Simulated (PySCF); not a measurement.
# P2H4: fields and orbitals, part 2 of 2

For P2H4, the scripts below localise its valence orbitals, see where an electron leaves and enters and pull one bond apart with RHF, UHF and CASSCF.

PySCF 2.14.0; Gaussian basis, gas phase. Earlier steps stand in the parts before.

### 6 Stretching a bond (cc-pvdz)

Input file input.py:

```python
import numpy as np
from pyscf import gto, scf, mcscf

mol = gto.M(atom='''
P      1.06878     0.00000    -0.13022
P     -1.06878     0.00000     0.13022
H      1.27850     1.00341     0.81645
H      1.27850    -1.00335     0.81645
H     -1.27850     1.00341    -0.81645
H     -1.27850    -1.00335    -0.81645
''', basis='cc-pvdz', charge=0, spin=0, verbose=4)
# stretch the bond between atoms 2 and 6, from long to short, fragments rigid
a, b, move = 1, 5, [5]
xyz = mol.atom_coords(unit='Angstrom')
u = xyz[b] - xyz[a]
r0 = np.linalg.norm(u)
rows, last, dm_u = [], None, None
for r in [3.86, 3.04, 2.48, 2.14, 1.86, 1.66, 1.52, 1.38, 1.27]:
    new = xyz.copy()
    new[move] += u / r0 * (r - r0)
    m = mol.set_geom_(new, unit='Angstrom', inplace=False)
    rhf = scf.RHF(m).density_fit(auxbasis='def2-universal-jkfit').run()
    uhf = scf.UHF(m).density_fit(auxbasis='def2-universal-jkfit').newton()
    if dm_u is None:
        c = rhf.mo_coeff
        h = m.nelectron // 2 - 1
        ca, cb = c.copy(), c.copy()
        ca[:, h], cb[:, h] = (c[:, h] + c[:, h + 1]) / 2**.5, (c[:, h] - c[:, h + 1]) / 2**.5
        dm_u = np.array([x[:, :h + 1] @ x[:, :h + 1].T for x in (ca, cb)])
    uhf.kernel(dm0=dm_u)
    for _ in range(3):
        c, _, stable, _ = uhf.stability(return_status=True)
        if stable:
            break
        uhf.kernel(c, uhf.mo_occ)
    dm_u = uhf.make_rdm1()
    mc = mcscf.CASSCF(rhf, 2, 2)
    mc.natorb = True
    mc.fix_spin_(ss=0)
    guess = mcscf.addons.make_natural_orbitals(uhf)[1] if last is None else mcscf.project_init_guess(mc, last.mo_coeff, last.mol)
    mc.kernel(guess)
    last = mc
    act = slice(mc.ncore, mc.ncore + mc.ncas)
    print('r %.3f  RHF %.6f  UHF %.6f  <S^2> %.3f  CASSCF %.6f  occupations' % (r, rhf.e_tot, uhf.e_tot, uhf.spin_square()[0], mc.e_tot), mc.mo_occ[act].round(4))
    rows.append((new, rhf.e_tot, uhf.e_tot, uhf.spin_square()[0], mc.e_tot, mc.mo_occ[act], mc.mo_coeff[:, act], dm_u[0] - dm_u[1], rhf.converged and uhf.converged and mc.converged))
    np.savez('result.npz', **{k: [row[i] for row in rows] for i, k in enumerate('xyz rhf uhf s2 cas occ c spin ok'.split())})
```

Run with:

```bash
$ OMP_NUM_THREADS=1 python input.py
```

Output:

```text
[ENV] PYSCF_TMPDIR <dir>
[ENV] PYSCF_MAX_MEMORY 1375
[INPUT] verbose = 4
[INPUT] num. atoms = 6
[INPUT] num. electrons = 34
[INPUT] charge = 0
[INPUT] spin (= nelec alpha-beta = 2S) = 0
[INPUT] symmetry False subgroup None
[INPUT] Mole.unit = angstrom
[INPUT] Symbol           X                Y                Z      unit          X                Y                Z       unit  Magmom
[INPUT]  1 P      1.068780000000   0.000000000000  -0.130220000000 AA    2.019701487413   0.000000000000  -0.246080135941 Bohr   0.0
[INPUT]  2 P     -1.068780000000   0.000000000000   0.130220000000 AA   -2.019701487413   0.000000000000   0.246080135941 Bohr   0.0
[INPUT]  3 H      1.278500000000   1.003410000000   0.816450000000 AA    2.416014850256   1.896170090650   1.542866894401 Bohr   0.0
[INPUT]  4 H      1.278500000000  -1.003350000000   0.816450000000 AA    2.416014850256  -1.896056707082   1.542866894401 Bohr   0.0
[INPUT]  5 H     -1.278500000000   1.003410000000  -0.816450000000 AA   -2.416014850256   1.896170090650  -1.542866894401 Bohr   0.0
[INPUT]  6 H     -1.278500000000  -1.003350000000  -0.816450000000 AA   -2.416014850256  -1.896056707082  -1.542866894401 Bohr   0.0

nuclear repulsion = 91.2259895394151
number of shells = 22
number of NR pGTOs = 110
number of NR cGTOs = 56
basis = cc-pvdz
ecp = {}
New geometry
   1 P      1.068780000000   0.000000000000  -0.130220000000 AA    2.019701487413   0.000000000000  -0.246080135941 Bohr
   2 P     -1.068780000000   0.000000000000   0.130220000000 AA   -2.019701487413   0.000000000000   0.246080135941 Bohr
   3 H      1.278500000000   1.003410000000   0.816450000000 AA    2.416014850256   1.896170090650   1.542866894401 Bohr
   4 H      1.278500000000  -1.003350000000   0.816450000000 AA    2.416014850256  -1.896056707082   1.542866894401 Bohr
   5 H     -1.278500000000   1.003410000000  -0.816450000000 AA   -2.416014850256   1.896170090650  -1.542866894401 Bohr
   6 H     -1.648953393518  -2.775686507657  -2.488665878511 AA   -3.116070305920  -5.245287307123  -4.702896925936 Bohr

******** <class 'pyscf.df.df_jk.DFRHF'> ********
method = DFRHF
initial guess = minao
damping factor = 0
level_shift factor = 0
DIIS = <class 'pyscf.scf.diis.CDIIS'>
diis_start_cycle = 1
diis_space = 8
diis_damp = 0
SCF conv_tol = 1e-09
SCF conv_tol_grad = None
SCF max_cycles = 50
direct_scf = False
Set gradient conv threshold to 3.16228e-05
Initial guess from minao.
******** <class 'pyscf.df.df.DF'> ********
auxbasis = def2-universal-jkfit
init E= -683.406172881837
[... the frontier-level lines of each cycle are left out ...]
cycle= 1 E= -683.477240176557  delta_E= -0.0711  |g|= 0.331  |ddm|= 1.93
cycle= 2 E= -683.443699752019  delta_E= 0.0335  |g|= 0.386  |ddm|= 1.13
cycle= 3 E= -683.545808946036  delta_E= -0.102  |g|= 0.085  |ddm|= 0.768
cycle= 4 E= -683.550197690758  delta_E= -0.00439  |g|= 0.0234  |ddm|= 0.13
cycle= 5 E= -683.550733935274  delta_E= -0.000536  |g|= 0.00857  |ddm|= 0.0499
cycle= 6 E= -683.55086775435  delta_E= -0.000134  |g|= 0.00365  |ddm|= 0.0281
cycle= 7 E= -683.550913455269  delta_E= -4.57e-05  |g|= 0.00133  |ddm|= 0.0206
cycle= 8 E= -683.550919697568  delta_E= -6.24e-06  |g|= 0.000398  |ddm|= 0.00849
cycle= 9 E= -683.550920093249  delta_E= -3.96e-07  |g|= 0.000127  |ddm|= 0.00206
cycle= 10 E= -683.550920122835  delta_E= -2.96e-08  |g|= 3.64e-05  |ddm|= 0.000496
cycle= 11 E= -683.550920124916  delta_E= -2.08e-09  |g|= 7.64e-06  |ddm|= 0.000151
cycle= 12 E= -683.55092012498  delta_E= -6.32e-11  |g|= 2.11e-06  |ddm|= 2.57e-05
Extra cycle  E= -683.550920124983  delta_E= -3.07e-12  |g|= 1.14e-06  |ddm|= 5.26e-06
converged SCF energy = -683.550920124983

******** <class 'pyscf.soscf.newton_ah.SecondOrderDFUHF'> ********
method = SecondOrderDFUHF
initial guess = minao
damping factor = 0
level_shift factor = 0
DIIS = <class 'pyscf.scf.diis.CDIIS'>
diis_start_cycle = 1
diis_space = 8
diis_damp = 0
SCF conv_tol = 1e-09
SCF conv_tol_grad = None
SCF max_cycles = 50
direct_scf = False
number electrons alpha = 17  beta = 17
******** <class 'pyscf.df.df_jk.DFUHF'> Newton solver flags ********
SCF tol = 1e-09
conv_tol_grad = None
max. SCF cycles = 50
direct_scf = False
max_cycle_inner = 12
max_stepsize = 0.05
ah_start_tol = 1e+09
ah_level_shift = 0
ah_conv_tol = 1e-12
ah_lindep = 1e-14
ah_start_cycle = 1
ah_max_cycle = 40
ah_grad_trust_region = 2.5
kf_interval = 4
kf_trust_region = 5
canonicalization = True
Set conv_tol_grad to 3.16228e-05
******** <class 'pyscf.df.df.DF'> ********
auxbasis = def2-universal-jkfit
Initial guess E= -683.689215912311  |g|= 0.0552068
macro= 0  E= -683.694697746795  delta_E= -0.00548183  |g|= 4.25124e-05  4 KF 15 JK
macro= 1  E= -683.694697746799  delta_E= -3.63798e-12  |g|= 1.12124e-05  1 KF 2 JK
Canonicalize SCF orbitals
macro X = 2  E=-683.694697746799  |g|= 1.12124e-05  total 6 KF 20 JK
converged SCF energy = -683.694697746799  <S^2> = 1.0110956  2S+1 = 2.2459703
uhf_internal: lowest eigs of H = [0.17217146 0.23628909 0.29232642]
<class 'pyscf.soscf.newton_ah.SecondOrderDFUHF'> wavefunction is stable in the internal stability analysis

******** <class 'pyscf.mcscf.df.DFCASSCF'> ********
CAS (1e+1e, 2o), ncore = 16, nvir = 38
max_cycle_macro = 50
max_cycle_micro = 4
conv_tol = 1e-07
conv_tol_grad = None
orbital rotation max_stepsize = 0.02
orbital rotation threshold for CI restart = 0.01
augmented hessian ah_max_cycle = 30
augmented hessian ah_conv_tol = 1e-12
augmented hessian ah_linear dependence = 1e-14
augmented hessian ah_level shift = 1e-08
augmented hessian ah_start_tol = 2.5
augmented hessian ah_start_cycle = 3
augmented hessian ah_grad_trust_region = 3
kf_trust_region = 3
kf_interval = 4
ci_response_space = 4
ci_grad_trust_region = 3
with_dep4 0
natorb = True
canonicalization = True
sorting_mo_energy = False
ao2mo_level = 2
internal_rotation = False
******** <class 'pyscf.fci.addons.SpinPenaltyFCISolver'> ********
max. cycles = 50
...
cycle= 7 E= -683.777413768591  delta_E= -3.11e-08  |g|= 3.87e-05  |ddm|= 0.000771
cycle= 8 E= -683.777413769914  delta_E= -1.32e-09  |g|= 1.26e-05  |ddm|= 0.000138
cycle= 9 E= -683.777413770078  delta_E= -1.65e-10  |g|= 2.24e-06  |ddm|= 5.85e-05
Extra cycle  E= -683.777413770084  delta_E= -5.68e-12  |g|= 9.73e-07  |ddm|= 5.99e-06
converged SCF energy = -683.777413770084

******** <class 'pyscf.soscf.newton_ah.SecondOrderDFUHF'> ********
method = SecondOrderDFUHF
initial guess = minao
damping factor = 0
level_shift factor = 0
DIIS = <class 'pyscf.scf.diis.CDIIS'>
diis_start_cycle = 1
diis_space = 8
diis_damp = 0
SCF conv_tol = 1e-09
SCF conv_tol_grad = None
SCF max_cycles = 50
direct_scf = False
number electrons alpha = 17  beta = 17
******** <class 'pyscf.df.df_jk.DFUHF'> Newton solver flags ********
SCF tol = 1e-09
conv_tol_grad = None
max. SCF cycles = 50
direct_scf = False
max_cycle_inner = 12
max_stepsize = 0.05
ah_start_tol = 1e+09
ah_level_shift = 0
ah_conv_tol = 1e-12
ah_lindep = 1e-14
ah_start_cycle = 1
ah_max_cycle = 40
ah_grad_trust_region = 2.5
kf_interval = 4
kf_trust_region = 5
canonicalization = True
Set conv_tol_grad to 3.16228e-05
******** <class 'pyscf.df.df.DF'> ********
auxbasis = def2-universal-jkfit
Initial guess E= -683.777139679136  |g|= 0.0175686
macro= 0  E= -683.777413770002  delta_E= -0.000274091  |g|= 0.00047759  2 KF 8 JK
macro= 1  E= -683.777413769999  delta_E= 2.16005e-12  |g|= 1.03144e-05  1 KF 2 JK
Canonicalize SCF orbitals
macro X = 2  E=-683.777413769999  |g|= 1.03144e-05  total 4 KF 13 JK
converged SCF energy = -683.777413769999  <S^2> = -3.5527137e-15  2S+1 = 1
uhf_internal: lowest eigs of H = [0.21236782 0.27721765 0.30071907]
<class 'pyscf.soscf.newton_ah.SecondOrderDFUHF'> wavefunction is stable in the internal stability analysis

******** <class 'pyscf.mcscf.df.DFCASSCF'> ********
CAS (1e+1e, 2o), ncore = 16, nvir = 38
max_cycle_macro = 50
max_cycle_micro = 4
conv_tol = 1e-07
conv_tol_grad = None
orbital rotation max_stepsize = 0.02
orbital rotation threshold for CI restart = 0.01
augmented hessian ah_max_cycle = 30
augmented hessian ah_conv_tol = 1e-12
augmented hessian ah_linear dependence = 1e-14
augmented hessian ah_level shift = 1e-08
augmented hessian ah_start_tol = 2.5
augmented hessian ah_start_cycle = 3
augmented hessian ah_grad_trust_region = 3
kf_trust_region = 3
kf_interval = 4
ci_response_space = 4
ci_grad_trust_region = 3
with_dep4 0
natorb = True
canonicalization = True
sorting_mo_energy = False
ao2mo_level = 2
internal_rotation = False
******** <class 'pyscf.fci.addons.SpinPenaltyFCISolver'> ********
max. cycles = 50
conv_tol = 1e-08
davidson only = True
linear dependence = 1e-12
level shift = 0.001
max iter space = 12
nroots = 1
pspace_size = 400
spin = None
DFCASCI/DFCASSCF: density fitting for JK matrix and 2e integral transformation
CASCI E = -683.764475552353  S^2 = 0.0000000
Set conv_tol_grad to 0.000316228
macro iter   1 ( 11 JK    4 micro), CASSCF E = -683.789297238717  dE = -2.48216864e-02  S^2 = 0.0000000
               |grad[o]|=0.715  |grad[c]|=0.0228  |ddm|=0.0215  |maxRot[o]|=0.0393
macro iter   2 ( 12 JK    4 micro), CASSCF E = -683.789327020423  dE = -2.97817061e-05  S^2 = 0.0000000
               |grad[o]|=0.00901  |grad[c]|=0.00034  |ddm|=0.00174  |maxRot[o]|=0.0148
macro iter   3 (  5 JK    2 micro), CASSCF E = -683.789327274861  dE = -2.54438305e-07  S^2 = 0.0000000
               |grad[o]|=0.000214  |grad[c]|=8.93e-06  |ddm|=4.43e-05  |maxRot[o]|=0.00105
macro iter   4 (  1 JK    1 micro), CASSCF E = -683.789327274861  dE =  0.00000000e+00  S^2 = 0.0000000
               |grad[o]|=2.52e-05  |grad[c]|=4.02e-07  |ddm|=8.88e-16  |maxRot[o]|=    0
1-step CASSCF converged in   4 macro ( 29 JK  11 micro) steps
CASSCF canonicalization
Natural occ [1.98556313 0.01443687]
Natural orbital (expansion on meta-Lowdin AOs) in CAS space
               #1        #2
0 P 1s           0.00019   0.00031
0 P 2s          -0.00248  -0.00321
0 P 3s          -0.05555  -0.02093
0 P 4s          -0.01279   0.00093
0 P 2px          0.00017  -0.00004
0 P 2py          0.00023   0.00008
0 P 2pz          0.00005  -0.00002
0 P 3px          0.04863  -0.01058
0 P 3py         -0.00869  -0.02056
0 P 3pz          0.02013   0.00901
0 P 4px          0.00061  -0.01330
0 P 4py          0.00502  -0.00897
0 P 4pz          0.00895   0.00186
0 P 3dxy         0.01550   0.02417
0 P 3dyz         0.00682   0.00985
0 P 3dz^2        0.00657   0.00141
0 P 3dxz         0.01773   0.02012
0 P 3dx2-y2     -0.01426  -0.00523
1 P 1s          -0.00496  -0.00154
1 P 2s           0.04840   0.01501
1 P 3s           0.12358   0.27973
1 P 4s          -0.03730   0.04896
1 P 2px          0.00288   0.00060
1 P 2py          0.01189   0.00210
1 P 2pz          0.00988   0.00125
1 P 3px         -0.10346  -0.14504
1 P 3py         -0.49860  -0.51284
1 P 3pz         -0.44910  -0.34995
1 P 4px          0.02914   0.01239
1 P 4py          0.05930   0.01848
1 P 4pz          0.02625  -0.00188
1 P 3dxy         0.00274   0.00322
1 P 3dyz         0.06212   0.06944
1 P 3dz^2        0.02261   0.01660
1 P 3dxz         0.00609   0.00766
1 P 3dx2-y2     -0.03238  -0.03957
2 H 1s           0.06855   0.07957
2 H 2s           0.00871   0.03038
2 H 2px          0.00061  -0.00228
2 H 2py         -0.00398  -0.00624
2 H 2pz         -0.00338  -0.00583
3 H 1s          -0.01198  -0.02345
3 H 2s          -0.00553  -0.00001
3 H 2px          0.00189   0.00474
3 H 2py          0.00045  -0.00018
3 H 2pz          0.00140   0.00539
4 H 1s          -0.07898   0.01682
4 H 2s          -0.01161   0.00315
4 H 2px         -0.00371  -0.00341
4 H 2py          0.00454  -0.00313
4 H 2pz         -0.01156  -0.01195
5 H 1s           0.69496  -0.65921
5 H 2s          -0.06493   0.24200
5 H 2px          0.01126  -0.01392
5 H 2py          0.04080  -0.03507
5 H 2pz          0.04069  -0.00207
<CAS-nat-orb|mo-hf>  17     13      -0.56336885
<CAS-nat-orb|mo-hf>  17     14       0.51927150
<CAS-nat-orb|mo-hf>  18     21      -0.43500558
<CAS-nat-orb|mo-hf>  18     22       0.40002985
CASSCF energy = -683.789327274861
CASCI E = -683.789327274861  E(CI) = -1.78148928577900  S^2 = 0.0000000
r 1.270  RHF -683.777414  UHF -683.777414  <S^2> -0.000  CASSCF -683.789327  occupations [1.9856 0.0144]
```

Wall time 53 s (1 thread of Intel Xeon Platinum 8259CL at 2.50GHz (Skylake/Cascade Lake), shared host); peak memory 0.22 GiB.

### 7 Analysis of result.npz

Energies in eV, each from its own lowest point:

```
P2–H6 (Å)   RHF   UHF  CASSCF  ⟨S²⟩ (UHF)  unpaired electrons (CASSCF)
     3.86  6.47  2.56    3.05        1.01                         1.93
     3.04  5.03  2.53    2.88        0.98                         1.39
     2.48  3.47  2.38    2.33        0.83                         0.50
     2.14  2.26  2.00    1.60        0.50                         0.15
     1.86  1.16  1.16    0.81        0.00                         0.04
     1.66  0.43  0.43    0.26        0.00                         0.01
     1.52  0.07  0.07    0.00        0.00                         0.01
     1.38  0.00  0.00    0.01        0.00                         0.00
     1.27  0.31  0.31    0.37        0.00                         0.00
```

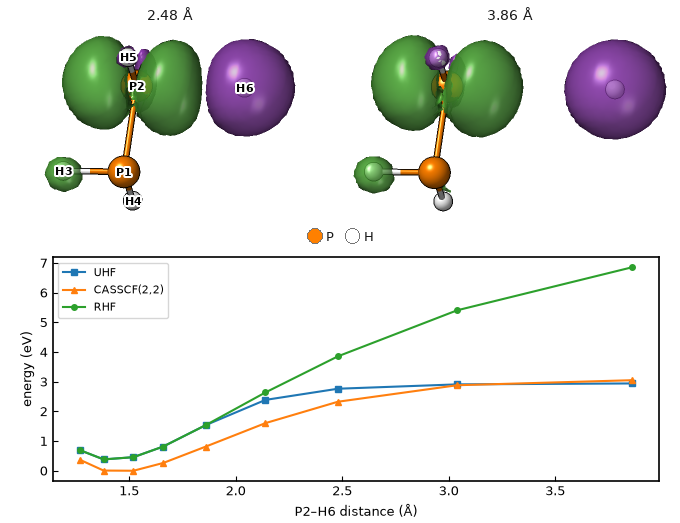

Rigid stretch of the P2–H6 bond. Broken-symmetry UHF spin density at ±0.03 e/Å³ (purple: α, green: β). Below: energies along the scan.

How does the broken-symmetry solution share the spin, and how far is it from a pure singlet?

At 3.86 Å excess α spin lies mostly on H6 and excess β on P2; the two could be swapped at no cost. ⟨S²⟩ is 0.83 at 2.48 Å and 1.01 at 3.86 Å, against 0 for a pure singlet and 1 for an equal mix of singlet and triplet.

Where does the UHF solution part from RHF?

Between 1.86 Å (⟨S²⟩ = 0, the two coincide) and 2.14 Å (⟨S²⟩ = 0.50); at 3.86 Å ⟨S²⟩ is 1.01 and UHF lies 3.9 eV below RHF.

How much energy does the stretch cost?

By CASSCF, 3.0 eV from the lowest point of the scan (1.52 Å) to 3.86 Å; RHF gives 6.5 eV from its own lowest point. The fragments aren't relaxed and dynamic correlation is missing, so this isn't a bond dissociation energy.

### 8 What came out

This closing draws on all 2 parts.

```
                                                      quantity           value
localised occupied orbitals above −45 eV (LDA (SVWN)/def2-svp)               7
                     vertical ionisation energy (PBE0/6-31+g*)         8.99 eV
        cost of the stretch to 3.9 Å, CASSCF and RHF (cc-pvdz)  3.0 and 6.5 eV
```

The ionisation energy from two SCF runs, 8.99 eV, lies 2.2 eV above −ε(HOMO) = 6.80 eV of the same level, PBE0/6-31+g*, since self-interaction lifts this functional's HOMO. RHF rises too steeply at long distance, since it keeps both electrons in one orbital and so mixes in ionic fragments. All values hold at the given geometry, in the gas phase.
